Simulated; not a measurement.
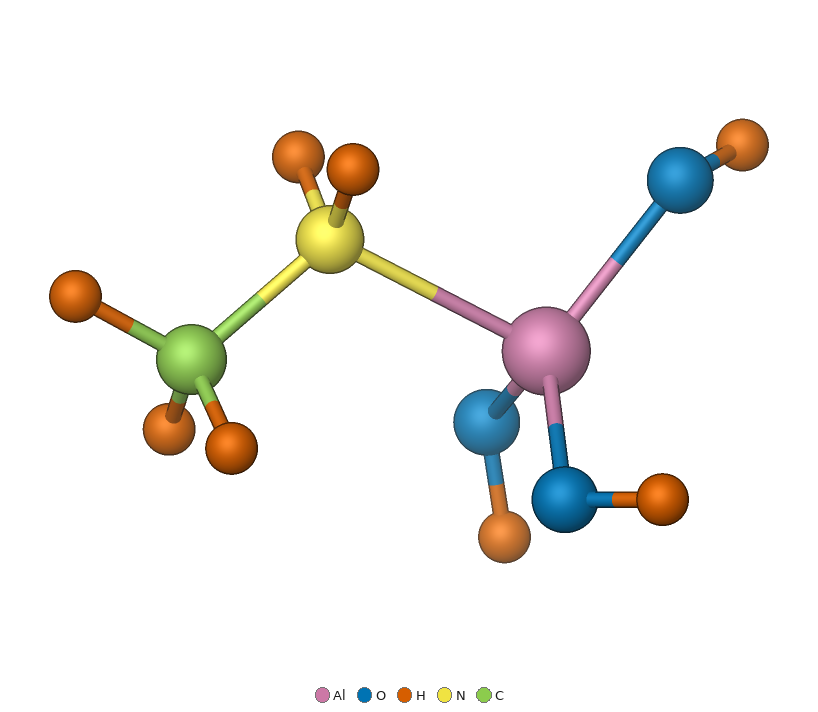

Rendered structure (ball-and-stick style).

Computed geometry: PBE0-D4/def2-TZVP optimisation.

> Count the atoms of each element.

CH8AlNO3, 14 atoms: 1 carbon, 8 hydrogen, 1 aluminium, 1 nitrogen and 3 oxygen.

> Count the bonded pairs by element.

3 Al–O, 3 C–H, 3 O–H, 2 N–H, 1 Al–N, 1 C–N. Sticks follow a distance rule.

The parts below concern this one geometry. Atoms keep their numbers from picture to picture.

## Geometry

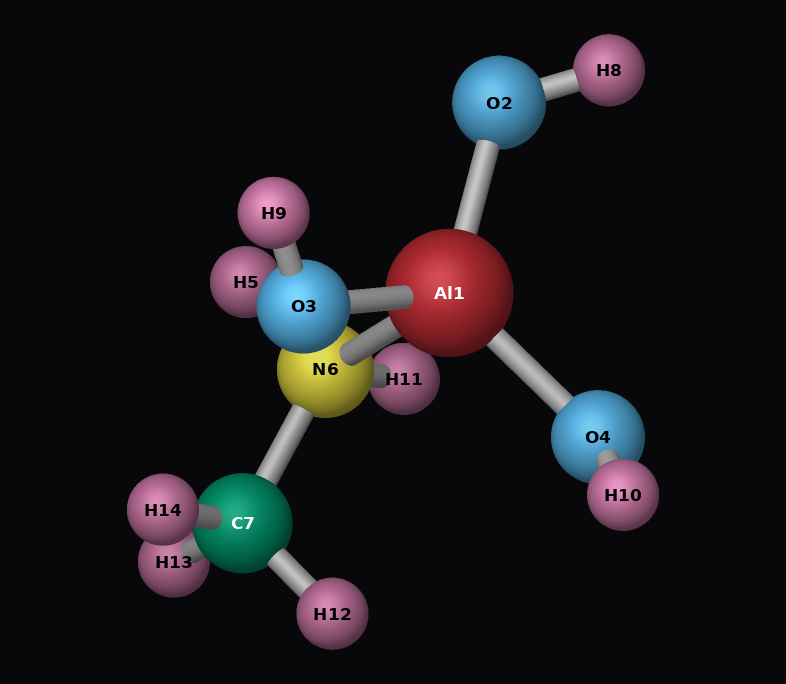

Atoms carry their numbers in the input.

> What is the geometry at N6?

N6 has 4 neighbours (Al1 at 2.00, H5 at 1.02, C7 at 1.47, H11 at 1.02 Å); the arrangement is tetrahedral.

> How are the neighbours of atom 7 arranged?

C7 has 4 neighbours (N6 at 1.47, H12 at 1.09, H13 at 1.09, H14 at 1.09 Å); the arrangement is tetrahedral.

> Describe the coordination of atom 1.

Al1 has 4 neighbours (O2 at 1.72, O3 at 1.72, O4 at 1.72, N6 at 2.00 Å); the arrangement is tetrahedral.

> What is the geometry at O2?

O2 has 2 neighbours (Al1 at 1.72, H8 at 0.95 Å); the arrangement is bent.

> What is the dihedral angle O3–Al1–N6–C7?

51° in size, that is gauche.

## Dipole moment

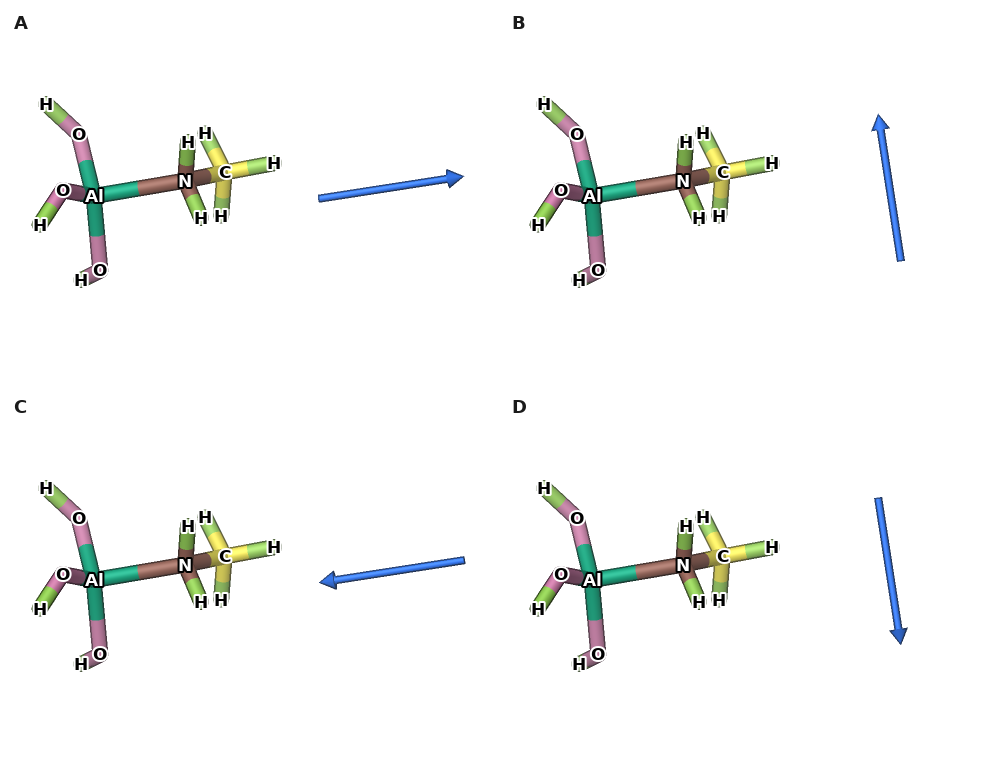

The same molecule four times, each with an arrow. Level of theory: RKS PBE0-D4/def2-TZVP.

> Which arrow points along the dipole moment, from the negative to the positive end?

A. The dipole moment is 3.23 D.

## Vibrations

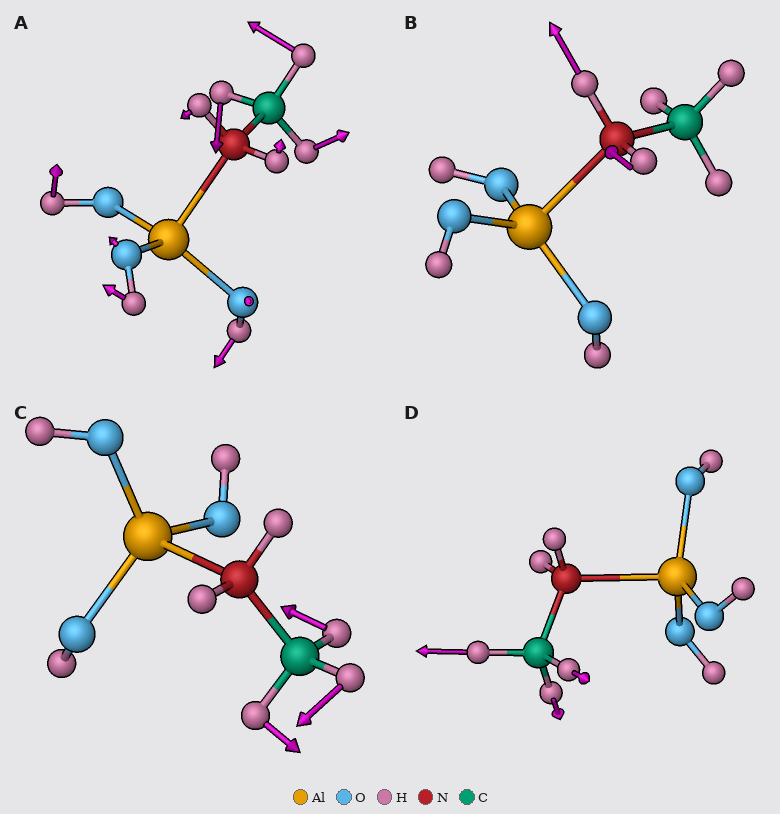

4 normal modes of one molecule or complex, as arrows. Harmonic vibrations computed with RKS PBE0-D4/def2-TZVP at a stationary point of the same level.

> Match the panels to the wavenumbers 182 cm⁻¹, 1501 cm⁻¹, 3066 cm⁻¹, 3578 cm⁻¹.

A: 182 cm⁻¹
B: 3578 cm⁻¹, out-of-phase stretching of 2 N–H bonds
C: 1501 cm⁻¹, H–C–H bending
D: 3066 cm⁻¹, in-phase stretching of 3 C–H bonds

## Charges

The questions are on Mulliken charges. Properties computed with RKS PBE0-D4/def2-TZVP.

> Which atom carries the highest charge (most positive or least negative)?

Al1 (0.53 e).

> And the lowest?

O4 (−0.62 e).

List the Mulliken charges.

```
atom  value (e)
 Al1       0.53
  O2      −0.61
  O3      −0.61
  O4      −0.62
  H5       0.26
  N6      −0.30
  C7      −0.32
  H8       0.31
  H9       0.31
 H10       0.31
 H11       0.26
 H12       0.16
 H13       0.14
 H14       0.18
```

Mulliken values depend strongly on the basis set and can even reverse the polarity of a bond.

Wall time of the runs with 14 atoms in the input: PBE0-D4/def2-TZVP, 3.4 min; PBE0-D4/def2-TZVP vibrational analysis, 6 min. They ran on 8 threads of Intel Xeon at 2.5 GHz. Launch command: `dft run in.yaml --threads 8 --pin off --events-out ev --progress --plain --max-ram 19148MiB`. Each time covers all that its run computed. The hosts were shared, and the program was a development build.
